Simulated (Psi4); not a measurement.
# HF/cc-pVDZ run of C2H6Si (SMILES CC[SiH])

What is the vertical singlet–triplet gap of C2H6Si at HF/cc-pVDZ? 

The calculation is run with Psi4 1.11.

2 further runs of the same task are left out: 2 set aside as unsound or not needed.

### Step 1. The structure to begin with

The species is C2H6Si (9 atoms), meant as a singlet with charge 0. As SMILES, `CC[SiH]`. The shape is that of a PBE0-D4/def2-TZVP optimisation. This is one conformer, not always the lowest.

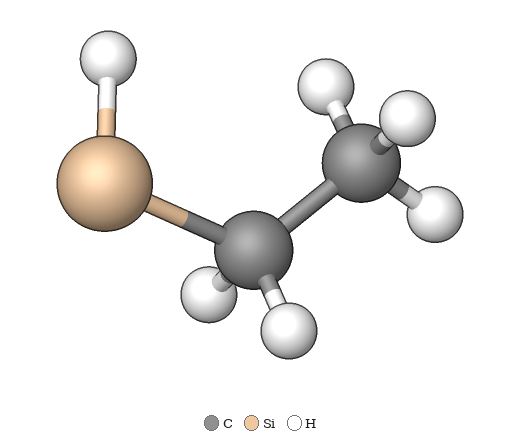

The structure, seen from a chosen angle (carbon grey, silicon light orange, hydrogen white).

### Step 2. Energy and gradient at HF/cc-pVDZ

Input file c2h6si.xyz:

```xyz
9
C2H6Si
C     -0.593600     0.495600    -0.562700
C      0.423400    -0.563800    -0.158900
Si     1.475100    -0.358700     1.398700
H     -1.208900     0.173100    -1.407700
H     -0.098000     1.423000    -0.860500
H     -1.258400     0.736300     0.269500
H      1.051000    -0.864800    -1.004300
H     -0.103000    -1.497700     0.133400
H      0.401100     0.410600     2.175300
```

Input file run.py:

```python
import numpy as np
from ase.calculators.psi4 import Psi4
from ase.io import read

atoms = read('c2h6si.xyz')
calc = Psi4(atoms=atoms, method='scf', basis='cc-pVDZ', memory='2200MB', num_threads=1, charge=0, multiplicity=1, label='calc')
calc.psi4.set_options({'puream': True, 'e_convergence': 1e-09, 'd_convergence': 1e-08, 'scf_type': 'pk'})
atoms.calc = calc

forces = atoms.get_forces()
print(f'energy: {atoms.get_potential_energy():.6f} eV')
print('forces / eV A^-1')
print(np.round(forces, 5))
```

Run with:

```
$ python run.py
```

calc.dat:

```text
gradient() will perform analytic gradient computation.

   => Loading Basis Set <=

    Name: CC-PVDZ
    Role: ORBITAL
    Keyword: BASIS

         ---------------------------------------------------------
                                   SCF
                              RHF Reference
                        1 Threads,   2098 MiB Core
         ---------------------------------------------------------

  ==> Geometry <==

    Molecular point group: c1
    Full point group: C1

    Geometry (in Angstrom), charge = 0, multiplicity = 1:

       Center              X                  Y                   Z               Mass
    ------------   -----------------  -----------------  -----------------  -----------------
         C           -1.248513971108     0.676047200595    -1.075805912652    12.000000000000
         C           -0.231513971108    -0.383352799405    -0.672005912652    12.000000000000
         SI           0.820186028892    -0.178252799405     0.885594087348    27.976926534650
         H           -1.863813971108     0.353547200595    -1.920805912652     1.007825032230
         H           -0.752913971108     1.603447200595    -1.373605912652     1.007825032230
         H           -1.913313971108     0.916747200595    -0.243605912652     1.007825032230
         H            0.396086028892    -0.684352799405    -1.517405912652     1.007825032230
         H           -0.757913971108    -1.317252799405    -0.379705912652     1.007825032230
         H           -0.253813971108     0.591047200595     1.662194087348     1.007825032230

  Running in c1 symmetry.

  Rotational constants: A =      1.01408  B =      0.16833  C =      0.15381 [cm^-1]
  Rotational constants: A =  30401.27519  B =   5046.36018  C =   4611.11144 [MHz]
  Nuclear repulsion =   95.800476581944153

  Charge       = 0
  Multiplicity = 1
  Electrons    = 32
  Nalpha       = 16
  Nbeta        = 16

  ==> Algorithm <==

  SCF Algorithm Type is PK.
  DIIS enabled.
  MOM disabled.
  Fractional occupation disabled.
  Guess Type is SAD.
  Energy threshold   = 1.00e-09
  Density threshold  = 1.00e-08
  Integral threshold = 1.00e-12

  ==> Primary Basis <==

  Basis Set: CC-PVDZ
    Blend: CC-PVDZ
    Number of shells: 38
    Number of basis functions: 76
    Number of Cartesian functions: 79
    Spherical Harmonics?: true
    Max angular momentum: 2

  ==> Integral Setup <==

  Using in-core PK algorithm.
   Calculation information:
      Number of atoms:                   9
      Number of AO shells:              38
      Number of primitives:            124
      Number of atomic orbitals:        79
      Number of basis functions:        76

      Integral cutoff                 1.00e-12
      Number of threads:                 1

  Performing in-core PK
  Using 8564402 doubles for integral storage.
  We computed 274726 shell quartets total.
  Whereas there are 274911 unique shell quartets.

  ==> DiskJK: Disk-Based J/K Matrices <==

    J tasked:                  Yes
    K tasked:                  Yes
    wK tasked:                  No
    Memory [MiB]:             1573
    Schwarz Cutoff:          1E-12

  Minimum eigenvalue in the overlap matrix is 6.6328202574E-03.
  Reciprocal condition number of the overlap matrix is 1.1662899262E-03.
    Using symmetric orthogonalization.

  ==> Pre-Iterations <==

  SCF Guess: Superposition of Atomic Densities via on-the-fly atomic UHF (no occupation information).

   -------------------------
    Irrep   Nso     Nmo
   -------------------------
     A         76      76
   -------------------------
    Total      76      76
   -------------------------

  ==> Iterations <==

                        Total Energy        Delta E     RMS |[F,P]|

   @RHF iter SAD:  -367.38004764645467   -3.67380e+02   0.00000e+00
   @RHF iter   1:  -368.00718507851479   -6.27137e-01   4.78154e-03 ADIIS/DIIS
   @RHF iter   2:  -368.08016546912035   -7.29804e-02   2.27641e-03 ADIIS/DIIS
   @RHF iter   3:  -368.09703609567282   -1.68706e-02   4.54199e-04 ADIIS/DIIS
   @RHF iter   4:  -368.09840412976394   -1.36803e-03   7.87126e-05 DIIS
   @RHF iter   5:  -368.09844692950730   -4.27997e-05   2.50079e-05 DIIS
   @RHF iter   6:  -368.09845181224591   -4.88274e-06   6.82836e-06 DIIS
   @RHF iter   7:  -368.09845239228150   -5.80036e-07   2.49380e-06 DIIS
   @RHF iter   8:  -368.09845253676019   -1.44479e-07   1.01663e-06 DIIS
   @RHF iter   9:  -368.09845256951905   -3.27589e-08   3.92298e-07 DIIS
   @RHF iter  10:  -368.09845257435870   -4.83965e-09   1.23662e-07 DIIS
   @RHF iter  11:  -368.09845257477451   -4.15810e-10   3.98359e-08 DIIS
   @RHF iter  12:  -368.09845257481243   -3.79146e-11   1.23089e-08 DIIS
   @RHF iter  13:  -368.09845257481578   -3.35376e-12   2.48549e-09 DIIS
  Energy and wave function converged.

  ==> Post-Iterations <==

    Orbital Energies [Eh]
    ---------------------

    Doubly Occupied:

       1A    -68.786413     2A    -11.227556     3A    -11.219444
       4A     -6.132196     5A     -4.235861     6A     -4.233855
       7A     -4.232508     8A     -1.024806     9A     -0.851399
      10A     -0.648362    11A     -0.601281    12A     -0.555196
      13A     -0.520209    14A     -0.493201    15A     -0.418935
      16A     -0.314594

    Virtual:

      17A      0.032760    18A      0.157212    19A      0.194914
      20A      0.223690    21A      0.240902    22A      0.243884
      23A      0.276821    24A      0.286344    25A      0.367931
      26A      0.437348    27A      0.477689    28A      0.502830
      29A      0.521001    30A      0.523341    31A      0.543424
      32A      0.562187    33A      0.613910    34A      0.643589
      35A      0.677044    36A      0.705857    37A      0.821969
      38A      0.837906    39A      0.865971    40A      0.887247
      41A      0.890607    42A      0.904789    43A      0.912805
      44A      0.942743    45A      0.977233    46A      1.092935
      47A      1.214405    48A      1.256829    49A      1.327912
      50A      1.460070    51A      1.560552    52A      1.619400
      53A      1.692104    54A      1.694532    55A      1.726506
      56A      1.841214    57A      1.863839    58A      1.894584
      59A      1.915651    60A      1.946544    61A      1.974256
      62A      1.982556    63A      1.997986    64A      2.091654
      65A      2.180893    66A      2.244568    67A      2.298922
      68A      2.333548    69A      2.429959    70A      2.524276
      71A      2.552812    72A      2.759183    73A      2.793890
      74A      2.846454    75A      2.877204    76A      2.949582

    Final Occupation by Irrep:
              A
    DOCC [    16 ]
    NA   [    16 ]
    NB   [    16 ]

  @RHF Final Energy:  -368.09845257481578

   => Energetics <=

    Nuclear Repulsion Energy =             95.8004765819441531
    One-Electron Energy =                -696.8062276551728473
    Two-Electron Energy =                 232.9072984984128993
    Total Energy =                       -368.0984525748157807

Computation Completed

Properties will be evaluated at   0.000000,   0.000000,   0.000000 [a0]

Properties computed using the SCF density matrix

 Multipole Moments:

 ------------------------------------------------------------------------------------
     Multipole            Electronic (a.u.)      Nuclear  (a.u.)        Total (a.u.)
 ------------------------------------------------------------------------------------

 L = 1.  Multiply by 2.5417464519 to convert [e a0] to [Debye]
 Dipole X            :          4.4884716           -4.8060404           -0.3175688
 Dipole Y            :         -1.3492527            1.3678035            0.0185508
 Dipole Z            :          3.1742707           -3.5177048           -0.3434341
 Magnitude           :                                                    0.4681250

 ------------------------------------------------------------------------------------

	total time  =          3 seconds =       0.05 minutes

         ------------------------------------------------------------
                                   SCF GRAD
         ------------------------------------------------------------

  ==> Geometry <==

    Molecular point group: c1
    Full point group: C1

    Geometry (in Angstrom), charge = 0, multiplicity = 1:

       Center              X                  Y                   Z               Mass
    ------------   -----------------  -----------------  -----------------  -----------------
         C           -1.248513971108     0.676047200595    -1.075805912652    12.000000000000
         C           -0.231513971108    -0.383352799405    -0.672005912652    12.000000000000
         SI           0.820186028892    -0.178252799405     0.885594087348    27.976926534650
         H           -1.863813971108     0.353547200595    -1.920805912652     1.007825032230
         H           -0.752913971108     1.603447200595    -1.373605912652     1.007825032230
         H           -1.913313971108     0.916747200595    -0.243605912652     1.007825032230
         H            0.396086028892    -0.684352799405    -1.517405912652     1.007825032230
         H           -0.757913971108    -1.317252799405    -0.379705912652     1.007825032230
         H           -0.253813971108     0.591047200595     1.662194087348     1.007825032230

  Nuclear repulsion =   95.800476581944153

  ==> Basis Set <==

  Basis Set: CC-PVDZ
    Blend: CC-PVDZ
    Number of shells: 38
    Number of basis functions: 76
    Number of Cartesian functions: 79
    Spherical Harmonics?: true
    Max angular momentum: 2

  ==> DirectJKGrad: Integral-Direct SCF Gradients <==

    Gradient:                    1
    J tasked:                  Yes
    K tasked:                  Yes
    wK tasked:                  No
    Integrals threads:           1
    Schwarz Cutoff:          1E-12

  -Total Gradient:
     Atom            X                  Y                   Z
    ------   -----------------  -----------------  -----------------
       1        0.002890052875    -0.003490198352     0.001112106229
       2        0.000572948409     0.007921444705     0.005239181145
       3       -0.002029298382    -0.003304308449    -0.007016212556
       4       -0.000367151334     0.000209196621    -0.000380512542
       5       -0.000119981550    -0.000440271159     0.000284766056
       6        0.000364836861     0.000153761316     0.000698890034
       7        0.000562940239    -0.000728945181     0.000539119008
       8        0.000472924523    -0.000910666015     0.001154158095
       9       -0.002347271636     0.000589986514    -0.001631495470

	total time  =          7 seconds =       0.12 minutes
```

Standard output:

```text
energy: -10016.469088 eV
forces / eV A^-1
[[-0.14861  0.17947 -0.05719]
 [-0.02946 -0.40734 -0.26941]
 [ 0.10435  0.16991  0.36079]
 [ 0.01888 -0.01076  0.01957]
 [ 0.00617  0.02264 -0.01464]
 [-0.01876 -0.00791 -0.03594]
 [-0.02895  0.03748 -0.02772]
 [-0.02432  0.04683 -0.05935]
 [ 0.1207  -0.03034  0.08389]]
```

Run time: 11 s. Hardware: 1 thread of Intel Xeon Platinum 8488C (Sapphire Rapids), shared host; peak memory 0.37 GiB.

[end of part 1 of 2]
